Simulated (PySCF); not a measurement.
**C₂H₅GaO: core binding energies at several levels of theory**

Aim: compute the core binding energies of C₂H₅GaO (`C=C[O][GaH2]`) at several levels, and see how far they spread and what each costs.

Programs: PySCF 2.14.0, with density-fitted response routines of our own. Each step states its level of theory. These are calculated values for one molecule in the gas phase, unless marked as measured. Atoms are numbered from 0 throughout.

## 1. The molecule as given

9 atoms, charge 0, multiplicity 1; geometry from: GFN2-xTB. The atoms were then displaced at random by about 0.01 Å, so the start is not that level's minimum.

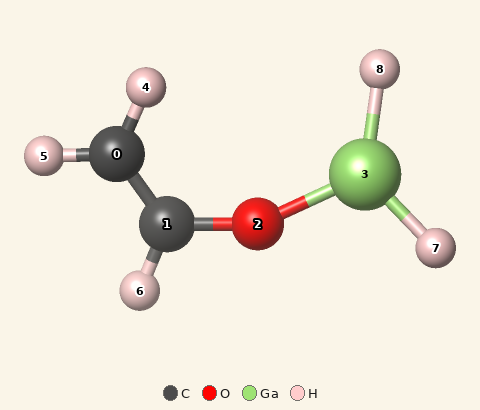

The starting geometry (carbon dark grey, oxygen red, gallium green, hydrogen pink), atoms numbered; sticks join atoms by distance.

## 2. Optimising the geometry at PBE0-D3(BJ)/def2-SVP

Job settings and geometry (Å):

```
{"job": {"xc": "PBE0", "basis": "def2-SVP", "d3": "d3bj", "grid": 1, "shake": 0.01, "kind": "geom"}, "charge": 0, "multiplicity": 1}
C     -1.572470    -0.461420     0.472910
C     -0.514200    -0.982960    -0.057680
O      0.651940    -0.336170    -0.236510
Ga     1.719990     1.060280    -0.243070
H     -1.595420     0.587460     0.780610
H     -2.501180    -0.998310     0.582980
H     -0.473350    -2.013250    -0.388930
H      3.138330     0.605480    -0.542930
H      1.204180     2.521720     0.026120
```

Started as:

```bash
$ OMP_NUM_THREADS=1 python probes_run.py task.json out
```

One launch serves the whole session: the jobs run in the order shown.

Standard output:

```text
step   0  E = -2078.47819974  max force = 0.049263
step   1  E = -2078.48456593  max force = 0.008264
step   2  E = -2078.48515397  max force = 0.012472
step   3  E = -2078.48653067  max force = 0.011878
step   4  E = -2078.48711179  max force = 0.004737
step   5  E = -2078.48736540  max force = 0.002566
step   6  E = -2078.48753474  max force = 0.003752
step   7  E = -2078.48755363  max force = 0.005917
step   8  E = -2078.48784082  max force = 0.001112
step   9  E = -2078.48788682  max force = 0.000640
step  10  E = -2078.48791724  max force = 0.000522
step  11  E = -2078.48792282  max force = 0.000338
optimisation converged
```

It took 50 s on 1 thread of Intel Xeon Platinum 8175M at 2.50GHz, shared host; peak memory 0.42 GiB.

Along the way:

| step | energy from step 0 (eV) | largest force component (eV/Å) |
| --- | --- | --- |
| 0 | 0.0000 | 2.5332 |
| 1 | -0.1732 | 0.4250 |
| 2 | -0.1892 | 0.6413 |
| 3 | -0.2267 | 0.6108 |
| 4 | -0.2425 | 0.2436 |
| 5 | -0.2494 | 0.1319 |
| 6 | -0.2540 | 0.1929 |
| 7 | -0.2545 | 0.3043 |
| 8 | -0.2623 | 0.0572 |
| 9 | -0.2636 | 0.0329 |
| 10 | -0.2644 | 0.0268 |
| 11 | -0.2646 | 0.0174 |

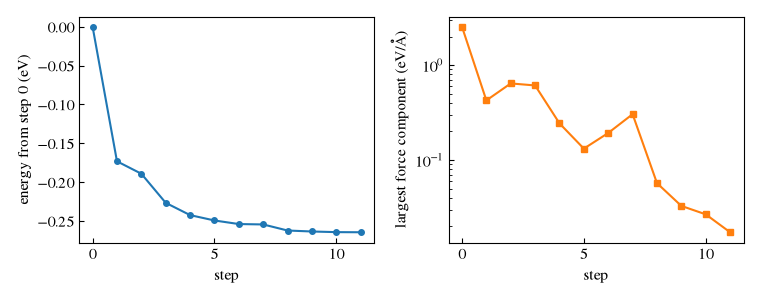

Energy and force, step by step.

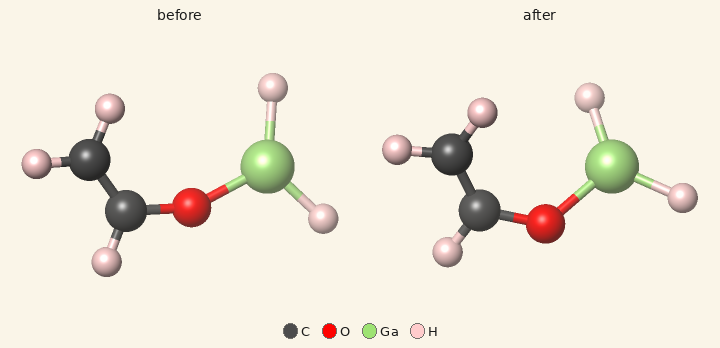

Before and after, at one scale.

Close pairs (by a distance rule), those that changed most:

| bond | before (Å) | after (Å) | change (Å) |
| --- | --- | --- | --- |
| O2–Ga3 | 1.758 | 1.805 | +0.047 |
| C0–C1 | 1.294 | 1.338 | +0.044 |
| Ga3–H7 | 1.519 | 1.555 | +0.036 |
| C1–H6 | 1.083 | 1.099 | +0.016 |
| Ga3–H8 | 1.573 | 1.560 | -0.013 |
| C0–H5 | 1.078 | 1.091 | +0.012 |
| C1–O2 | 1.345 | 1.339 | -0.006 |
| C0–H4 | 1.093 | 1.094 | +0.001 |

The final coordinates are the input of the step that follows.

| at the end point | value |
| --- | --- |
| point group (found at 0.08 Å tolerance) | C1 |
| rotational constants (GHz, main isotopes) | 16.069, 2.496, 2.208 |
| dipole moment (D) | 1.28 |

## 3. Core holes by ΔSCF: SCAN, X2C

Job settings and geometry (Å):

```
{"job": {"kind": "xps"}, "charge": 0, "multiplicity": 1}
C     -1.398223    -0.341457     0.564172
C     -0.465008    -0.970308    -0.159803
O      0.840771    -0.677822    -0.216774
Ga     1.605503     0.957329    -0.236359
H     -1.157257     0.509395     1.208492
H     -2.433002    -0.685075     0.534287
H     -0.733084    -1.843120    -0.772192
H      3.144346     0.869159    -0.029254
H      0.653978     2.164818    -0.499088
```

With the program's defaults for keys left out, this is: delta-SCF UKS SCAN, pcX-2 on the ionised atom, pcseg-1 elsewhere, spin-free X2C.

Standard output:

```text
ground state, core basis on atom 0 (C), 125 functions
  cycle   1  E = -2094.02121212  |g| = 6.76e-01
  cycle   2  E = -2093.29288800  |g| = 1.84e+00
  cycle   3  E = -2094.10312570  |g| = 2.72e-01
  cycle   4  E = -2094.11407534  |g| = 1.76e-01
  cycle   5  E = -2094.12239093  |g| = 2.98e-02
  cycle   6  E = -2094.12262387  |g| = 1.13e-02
  cycle   7  E = -2094.12266157  |g| = 2.42e-03
  cycle   8  E = -2094.12266329  |g| = 3.58e-04
  E(ground) = -2094.38583122 Eh
hole in C 1s of atom 0
  cycle   1  E = -2082.89765969  |g| = 1.51e+00
  cycle   2  E = -2082.11738540  |g| = 1.89e+00
  cycle   3  E = -2083.31243977  |g| = 6.29e-01
  cycle   4  E = -2083.38205321  |g| = 4.83e-01
  cycle   5  E = -2083.47413958  |g| = 6.68e-02
  cycle   6  E = -2083.47554581  |g| = 2.47e-02
  cycle   7  E = -2083.47584246  |g| = 9.06e-03
  cycle   8  E = -2083.47589636  |g| = 2.41e-03
  cycle   9  E = -2083.47590198  |g| = 1.29e-03
  cycle  10  E = -2083.47590373  |g| = 2.90e-04
  E(ion) = -2083.73915571 Eh   <S^2> = 0.7780   hole on atom = 1.000   binding energy = 289.711 eV
ground state, core basis on atom 1 (C), 125 functions
  cycle   1  E = -2094.12442383  |g| = 6.06e-02
  cycle   2  E = -2094.12380023  |g| = 5.37e-02
  cycle   3  E = -2094.12399928  |g| = 4.77e-02
  cycle   4  E = -2094.12456291  |g| = 1.32e-02
  cycle   5  E = -2094.12460149  |g| = 1.46e-03
  cycle   6  E = -2094.12460334  |g| = 3.57e-04
  E(ground) = -2094.38734449 Eh
hole in C 1s of atom 1
  cycle   1  E = -2082.82724975  |g| = 1.51e+00
  cycle   2  E = -2081.60274156  |g| = 2.14e+00
  cycle   3  E = -2083.29823397  |g| = 4.52e-01
  cycle   4  E = -2083.30317520  |g| = 4.31e-01
  cycle   5  E = -2083.38879390  |g| = 1.34e-01
  cycle   6  E = -2083.39657806  |g| = 2.61e-02
  cycle   7  E = -2083.39703216  |g| = 1.55e-02
  cycle   8  E = -2083.39734088  |g| = 8.79e-03
  cycle   9  E = -2083.39755085  |g| = 5.64e-03
  cycle  10  E = -2083.39766848  |g| = 3.13e-03
  cycle  11  E = -2083.39768513  |g| = 9.80e-04
  cycle  12  E = -2083.39768732  |g| = 3.36e-04
  E(ion) = -2083.65998941 Eh   <S^2> = 0.8575   hole on atom = 1.000   binding energy = 291.906 eV
ground state, core basis on atom 2 (O), 125 functions
  cycle   1  E = -2094.15066952  |g| = 1.10e-01
  cycle   2  E = -2094.14581969  |g| = 1.66e-01
  cycle   3  E = -2094.15058522  |g| = 6.45e-02
  cycle   4  E = -2094.15145099  |g| = 8.96e-03
  cycle   5  E = -2094.15146693  |g| = 2.59e-03
  cycle   6  E = -2094.15147277  |g| = 4.08e-04
  E(ground) = -2094.41237103 Eh
hole in O 1s of atom 2
  cycle   1  E = -2073.53936139  |g| = 2.24e+00
  cycle   2  E = -2072.78237363  |g| = 2.37e+00
  cycle   3  E = -2074.18998174  |g| = 6.36e-01
  cycle   4  E = -2074.21793998  |g| = 5.36e-01
  cycle   5  E = -2074.38390837  |g| = 7.35e-02
  cycle   6  E = -2074.38589098  |g| = 2.46e-02
  cycle   7  E = -2074.38619210  |g| = 5.90e-03
  cycle   8  E = -2074.38621583  |g| = 1.74e-03
  cycle   9  E = -2074.38622109  |g| = 1.15e-03
  cycle  10  E = -2074.38622536  |g| = 9.67e-04
  cycle  11  E = -2074.38623499  |g| = 6.68e-04
  cycle  12  E = -2074.38624170  |g| = 3.37e-04
  E(ion) = -2074.64848381 Eh   <S^2> = 0.7662   hole on atom = 1.000   binding energy = 537.803 eV
```

It took 15 s on 1 thread of Intel Xeon Platinum 8175M at 2.50GHz, shared host; peak memory 0.42 GiB.

Binding energies by hole, beside the orbital energy of the ground state; the difference holds orbital relaxation and, for a density functional, its self-interaction error:

| hole | stands for | environment | ΔSCF (eV) | −ε (eV) | ⟨S²⟩ |
| --- | --- | --- | --- | --- | --- |
| C1s on C0 | C0 | β carbon of an enol-ether or enamine type C=C | 289.71 | 273.1 | 0.778 |
| C1s on C1 | C1 | alkene carbon bearing oxygen | 291.91 (doubtful) | 275.0 | 0.857 |
| O1s on O2 | O2 | oxygen bonded to C, Ga | 537.80 | 516.9 | 0.766 |

Doubtful: the ion did not converge, its hole moved, or its ⟨S²⟩ is well above 0.75.

## 4. Core holes by ΔSCF: B3LYP, X2C

The job, as its differences from that of step 3:

```diff
@@ -1,2 +1,2 @@
-{"job": {"kind": "xps"}, "charge": 0, "multiplicity": 1}
+{"job": {"kind": "xps", "xc": "B3LYP"}, "charge": 0, "multiplicity": 1}
 C     -1.398223    -0.341457     0.564172
```

Level: delta-SCF UKS B3LYP, pcX-2 on the ionised atom, pcseg-1 elsewhere, spin-free X2C.

Standard output:

```text
ground state, core basis on atom 0 (C), 125 functions
  cycle   1  E = -2094.22560311  |g| = 6.94e-01
  cycle   2  E = -2093.78735544  |g| = 1.56e+00
  cycle   3  E = -2094.31696555  |g| = 2.17e-01
  cycle   4  E = -2094.32524353  |g| = 1.16e-01
  cycle   5  E = -2094.32865331  |g| = 1.51e-02
  cycle   6  E = -2094.32870168  |g| = 5.54e-03
  cycle   7  E = -2094.32870877  |g| = 7.27e-04
  cycle   8  E = -2094.32870859  |g| = 1.87e-04
  E(ground) = -2094.33201861 Eh
hole in C 1s of atom 0
  cycle   1  E = -2083.10649088  |g| = 1.51e+00
  cycle   2  E = -2082.49869089  |g| = 1.81e+00
  cycle   3  E = -2083.58154545  |g| = 4.88e-01
  cycle   4  E = -2083.61435636  |g| = 4.01e-01
  cycle   5  E = -2083.67602485  |g| = 4.59e-02
  cycle   6  E = -2083.67670685  |g| = 1.87e-02
  cycle   7  E = -2083.67689184  |g| = 3.02e-03
  cycle   8  E = -2083.67690270  |g| = 1.09e-03
  cycle   9  E = -2083.67690466  |g| = 5.09e-04
  cycle  10  E = -2083.67690558  |g| = 1.43e-04
  E(ion) = -2083.68028320 Eh   <S^2> = 0.7649   hole on atom = 1.000   binding energy = 289.848 eV
ground state, core basis on atom 1 (C), 125 functions
  cycle   1  E = -2094.33003708  |g| = 4.52e-02
  cycle   2  E = -2094.32991370  |g| = 3.09e-02
  cycle   3  E = -2094.33002582  |g| = 2.13e-02
  cycle   4  E = -2094.33013142  |g| = 6.64e-03
  cycle   5  E = -2094.33013939  |g| = 9.33e-04
  cycle   6  E = -2094.33013959  |g| = 1.48e-04
  E(ground) = -2094.33339224 Eh
hole in C 1s of atom 1
  cycle   1  E = -2083.03799876  |g| = 1.51e+00
  cycle   2  E = -2082.19995196  |g| = 1.97e+00
  cycle   3  E = -2083.52080089  |g| = 4.12e-01
  cycle   4  E = -2083.55188899  |g| = 3.04e-01
  cycle   5  E = -2083.59536772  |g| = 9.27e-02
  cycle   6  E = -2083.59844186  |g| = 2.25e-02
  cycle   7  E = -2083.59872664  |g| = 4.55e-03
  cycle   8  E = -2083.59879171  |g| = 2.75e-03
  cycle   9  E = -2083.59883703  |g| = 1.44e-03
  cycle  10  E = -2083.59884864  |g| = 6.03e-04
  cycle  11  E = -2083.59885030  |g| = 1.33e-04
  E(ion) = -2083.60223220 Eh   <S^2> = 0.7850   hole on atom = 1.000   binding energy = 292.010 eV
ground state, core basis on atom 2 (O), 125 functions
  cycle   1  E = -2094.35568794  |g| = 7.33e-02
  cycle   2  E = -2094.35483353  |g| = 7.85e-02
  cycle   3  E = -2094.35562033  |g| = 4.18e-02
  cycle   4  E = -2094.35593491  |g| = 6.98e-03
  cycle   5  E = -2094.35594775  |g| = 1.10e-03
  cycle   6  E = -2094.35594707  |g| = 1.16e-04
  E(ground) = -2094.35957936 Eh
hole in O 1s of atom 2
  cycle   1  E = -2073.75984795  |g| = 2.25e+00
  cycle   2  E = -2073.19037920  |g| = 2.30e+00
  cycle   3  E = -2074.50273783  |g| = 4.73e-01
  cycle   4  E = -2074.51932348  |g| = 3.89e-01
  cycle   5  E = -2074.60029919  |g| = 4.51e-02
  cycle   6  E = -2074.60101498  |g| = 1.26e-02
  cycle   7  E = -2074.60109647  |g| = 2.14e-03
  cycle   8  E = -2074.60109985  |g| = 4.21e-04
  E(ion) = -2074.60505321 Eh   <S^2> = 0.7574   hole on atom = 1.000   binding energy = 537.548 eV
```

Run time: 19 s. Hardware: 1 thread of Intel Xeon Platinum 8175M at 2.50GHz, shared host; peak memory 0.48 GiB.

The holes in one table. −ε is the ground-state orbital energy:

| hole | stands for | environment | ΔSCF (eV) | −ε (eV) | ⟨S²⟩ |
| --- | --- | --- | --- | --- | --- |
| C1s on C0 | C0 | β carbon of an enol-ether or enamine type C=C | 289.85 | 276.5 | 0.765 |
| C1s on C1 | C1 | alkene carbon bearing oxygen | 292.01 | 278.4 | 0.785 |
| O1s on O2 | O2 | oxygen bonded to C, Ga | 537.55 | 521.0 | 0.757 |

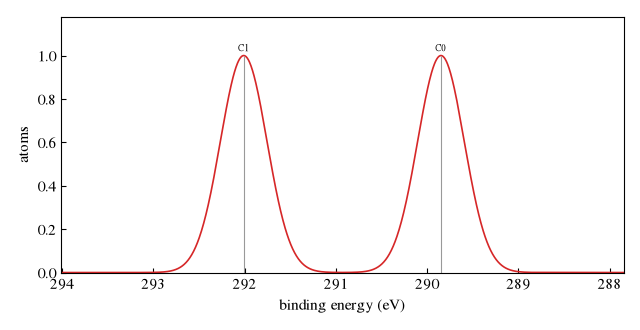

The C1s photoelectron lines, weighted by the number of atoms. Lines are broadened to a width of 0.60 eV (Gaussian).

## 5. Core-electron binding energies: PBE0, X2C

The job, as its differences from that of step 4:

```diff
@@ -1,2 +1,2 @@
-{"job": {"kind": "xps", "xc": "B3LYP"}, "charge": 0, "multiplicity": 1}
+{"job": {"kind": "xps", "xc": "PBE0"}, "charge": 0, "multiplicity": 1}
 C     -1.398223    -0.341457     0.564172
```

With the program's defaults for keys left out, this is: delta-SCF UKS PBE0, pcX-2 on the ionised atom, pcseg-1 elsewhere, spin-free X2C.

Standard output:

```text
ground state, core basis on atom 0 (C), 125 functions
  cycle   1  E = -2093.74249876  |g| = 6.32e-01
  cycle   2  E = -2093.51013072  |g| = 1.22e+00
  cycle   3  E = -2093.82154232  |g| = 1.69e-01
  cycle   4  E = -2093.82695085  |g| = 7.60e-02
  cycle   5  E = -2093.82840784  |g| = 1.23e-02
  cycle   6  E = -2093.82843795  |g| = 4.01e-03
  cycle   7  E = -2093.82844303  |g| = 4.15e-04
  E(ground) = -2093.83167072 Eh
hole in C 1s of atom 0
  cycle   1  E = -2082.62847047  |g| = 1.51e+00
  cycle   2  E = -2082.17159443  |g| = 1.68e+00
  cycle   3  E = -2083.11605763  |g| = 4.50e-01
  cycle   4  E = -2083.15304547  |g| = 3.39e-01
  cycle   5  E = -2083.19737462  |g| = 4.17e-02
  cycle   6  E = -2083.19797737  |g| = 1.56e-02
  cycle   7  E = -2083.19811429  |g| = 3.03e-03
  cycle   8  E = -2083.19813083  |g| = 1.30e-03
  cycle   9  E = -2083.19813487  |g| = 5.73e-04
  cycle  10  E = -2083.19813453  |g| = 1.62e-04
  E(ion) = -2083.20142976 Eh   <S^2> = 0.7703   hole on atom = 1.000   binding energy = 289.264 eV
ground state, core basis on atom 1 (C), 125 functions
  cycle   1  E = -2093.83023255  |g| = 6.04e-02
  cycle   2  E = -2093.83010417  |g| = 3.05e-02
  cycle   3  E = -2093.83010572  |g| = 2.99e-02
  cycle   4  E = -2093.83032551  |g| = 5.99e-03
  cycle   5  E = -2093.83033172  |g| = 4.68e-04
  E(ground) = -2093.83349653 Eh
hole in C 1s of atom 1
  cycle   1  E = -2082.56000871  |g| = 1.51e+00
  cycle   2  E = -2081.90681654  |g| = 1.83e+00
  cycle   3  E = -2083.04819023  |g| = 3.95e-01
  cycle   4  E = -2083.08814502  |g| = 2.49e-01
  cycle   5  E = -2083.11729198  |g| = 7.99e-02
  cycle   6  E = -2083.11967561  |g| = 1.94e-02
  cycle   7  E = -2083.11994154  |g| = 5.67e-03
  cycle   8  E = -2083.12007461  |g| = 3.79e-03
  cycle   9  E = -2083.12018877  |g| = 1.79e-03
  cycle  10  E = -2083.12020428  |g| = 7.40e-04
  cycle  11  E = -2083.12020597  |g| = 1.71e-04
  E(ion) = -2083.12349720 Eh   <S^2> = 0.8079   hole on atom = 1.000   binding energy = 291.434 eV
ground state, core basis on atom 2 (O), 125 functions
  cycle   1  E = -2093.85647467  |g| = 9.45e-02
  cycle   2  E = -2093.85594602  |g| = 6.56e-02
  cycle   3  E = -2093.85612420  |g| = 5.73e-02
  cycle   4  E = -2093.85670646  |g| = 6.85e-03
  cycle   5  E = -2093.85671850  |g| = 1.03e-03
  cycle   6  E = -2093.85671751  |g| = 1.84e-04
  E(ground) = -2093.86025561 Eh
hole in O 1s of atom 2
  cycle   1  E = -2073.27606278  |g| = 2.25e+00
  cycle   2  E = -2072.85626132  |g| = 2.18e+00
  cycle   3  E = -2074.03914066  |g| = 4.32e-01
  cycle   4  E = -2074.06150548  |g| = 3.31e-01
  cycle   5  E = -2074.11914397  |g| = 3.89e-02
  cycle   6  E = -2074.11967769  |g| = 9.89e-03
  cycle   7  E = -2074.11972973  |g| = 1.83e-03
  cycle   8  E = -2074.11973165  |g| = 4.53e-04
  E(ion) = -2074.12357817 Eh   <S^2> = 0.7587   hole on atom = 1.000   binding energy = 537.062 eV
```

Wall time 18 s (1 thread of Intel Xeon Platinum 8175M at 2.50GHz, shared host); peak memory 0.48 GiB.

The holes in one table. −ε is the ground-state orbital energy:

| hole | stands for | environment | ΔSCF (eV) | −ε (eV) | ⟨S²⟩ |
| --- | --- | --- | --- | --- | --- |
| C1s on C0 | C0 | β carbon of an enol-ether or enamine type C=C | 289.26 | 277.8 | 0.770 |
| C1s on C1 | C1 | alkene carbon bearing oxygen | 291.43 | 279.7 | 0.808 |
| O1s on O2 | O2 | oxygen bonded to C, Ga | 537.06 | 523.2 | 0.759 |

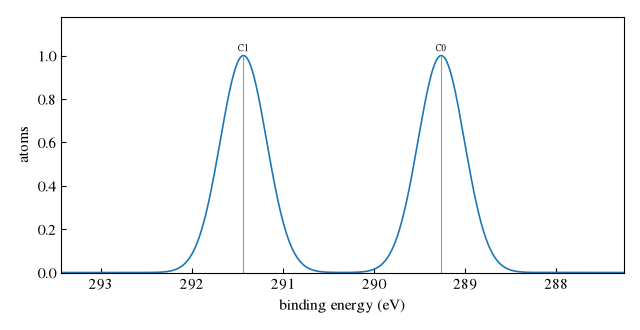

The C1s photoelectron lines, weighted by the number of atoms. Lines are broadened to a width of 0.60 eV (Gaussian).

## 6. Core holes by ΔSCF: PBE, X2C

The job, as its differences from that of step 5:

```diff
@@ -1,2 +1,2 @@
-{"job": {"kind": "xps", "xc": "PBE0"}, "charge": 0, "multiplicity": 1}
+{"job": {"kind": "xps", "xc": "PBE"}, "charge": 0, "multiplicity": 1}
 C     -1.398223    -0.341457     0.564172
```

Method: delta-SCF UKS PBE, pcX-2 on the ionised atom, pcseg-1 elsewhere, spin-free X2C.

Standard output:

```text
ground state, core basis on atom 0 (C), 125 functions
  cycle   1  E = -2093.66645591  |g| = 7.58e-01
  cycle   2  E = -2092.32217808  |g| = 2.33e+00
  cycle   3  E = -2093.76052750  |g| = 3.59e-01
  cycle   4  E = -2093.77499774  |g| = 2.74e-01
  cycle   5  E = -2093.79484718  |g| = 4.94e-02
  cycle   6  E = -2093.79554460  |g| = 1.49e-02
  cycle   7  E = -2093.79561184  |g| = 4.45e-03
  cycle   8  E = -2093.79561799  |g| = 8.30e-04
  cycle   9  E = -2093.79561408  |g| = 1.74e-04
  E(ground) = -2093.79994920 Eh
hole in C 1s of atom 0
  cycle   1  E = -2082.60673014  |g| = 1.52e+00
  cycle   2  E = -2081.45433634  |g| = 2.14e+00
  cycle   3  E = -2082.97645819  |g| = 7.04e-01
  cycle   4  E = -2083.02178428  |g| = 6.26e-01
  cycle   5  E = -2083.17567815  |g| = 6.82e-02
  cycle   6  E = -2083.17740997  |g| = 2.43e-02
  cycle   7  E = -2083.17765433  |g| = 9.43e-03
  cycle   8  E = -2083.17769940  |g| = 1.58e-03
  cycle   9  E = -2083.17770083  |g| = 3.92e-04
  E(ion) = -2083.18212090 Eh   <S^2> = 0.7649   hole on atom = 1.000   binding energy = 288.926 eV
ground state, core basis on atom 1 (C), 125 functions
  cycle   1  E = -2093.79697081  |g| = 7.53e-02
  cycle   2  E = -2093.79634246  |g| = 5.50e-02
  cycle   3  E = -2093.79594074  |g| = 6.63e-02
  cycle   4  E = -2093.79702866  |g| = 2.14e-02
  cycle   5  E = -2093.79712165  |g| = 2.38e-03
  cycle   6  E = -2093.79712488  |g| = 3.78e-04
  E(ground) = -2093.80138878 Eh
hole in C 1s of atom 1
  cycle   1  E = -2082.54187266  |g| = 1.52e+00
  cycle   2  E = -2080.51355938  |g| = 2.49e+00
  cycle   3  E = -2082.98274242  |g| = 4.68e-01
  cycle   4  E = -2082.99929417  |g| = 5.00e-01
  cycle   5  E = -2083.07243937  |g| = 2.45e-01
  cycle   6  E = -2083.09800386  |g| = 9.29e-02
  cycle   7  E = -2083.10266066  |g| = 2.13e-02
  cycle   8  E = -2083.10287558  |g| = 3.59e-03
  cycle   9  E = -2083.10288380  |g| = 1.05e-03
  cycle  10  E = -2083.10288602  |g| = 4.39e-04
  E(ion) = -2083.10730776 Eh   <S^2> = 0.7759   hole on atom = 1.000   binding energy = 291.001 eV
ground state, core basis on atom 2 (O), 125 functions
  cycle   1  E = -2093.82233296  |g| = 1.20e-01
  cycle   2  E = -2093.81936519  |g| = 1.34e-01
  cycle   3  E = -2093.82037935  |g| = 1.10e-01
  cycle   4  E = -2093.82261063  |g| = 2.39e-02
  cycle   5  E = -2093.82276103  |g| = 2.66e-03
  cycle   6  E = -2093.82276306  |g| = 6.54e-04
  cycle   7  E = -2093.82276417  |g| = 2.52e-04
  E(ground) = -2093.82748016 Eh
hole in O 1s of atom 2
  cycle   1  E = -2073.24569337  |g| = 2.26e+00
  cycle   2  E = -2072.04278278  |g| = 2.66e+00
  cycle   3  E = -2073.80689612  |g| = 7.44e-01
  cycle   4  E = -2073.82066970  |g| = 6.84e-01
  cycle   5  E = -2074.08855832  |g| = 9.85e-02
  cycle   6  E = -2074.09178434  |g| = 3.29e-02
  cycle   7  E = -2074.09228802  |g| = 7.59e-03
  cycle   8  E = -2074.09231617  |g| = 8.72e-04
  cycle   9  E = -2074.09231736  |g| = 2.98e-04
  E(ion) = -2074.09742289 Eh   <S^2> = 0.7571   hole on atom = 1.000   binding energy = 536.882 eV
```

Run time: 12 s. Hardware: 1 thread of Intel Xeon Platinum 8175M at 2.50GHz, shared host; peak memory 0.48 GiB.

Binding energies by hole, beside the orbital energy of the ground state; the difference holds orbital relaxation and, for a density functional, its self-interaction error:

| hole | stands for | environment | ΔSCF (eV) | −ε (eV) | ⟨S²⟩ |
| --- | --- | --- | --- | --- | --- |
| C1s on C0 | C0 | β carbon of an enol-ether or enamine type C=C | 288.93 | 268.6 | 0.765 |
| C1s on C1 | C1 | alkene carbon bearing oxygen | 291.00 | 270.4 | 0.776 |
| O1s on O2 | O2 | oxygen bonded to C, Ga | 536.88 | 510.9 | 0.757 |

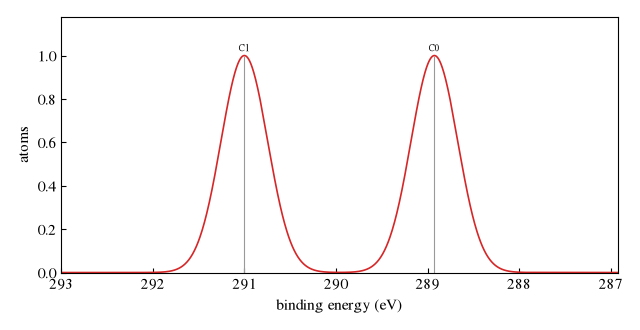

The C1s photoelectron lines, weighted by the number of atoms. Lines are broadened to a width of 0.60 eV (Gaussian).

(Part 1 of 2 ends here.)
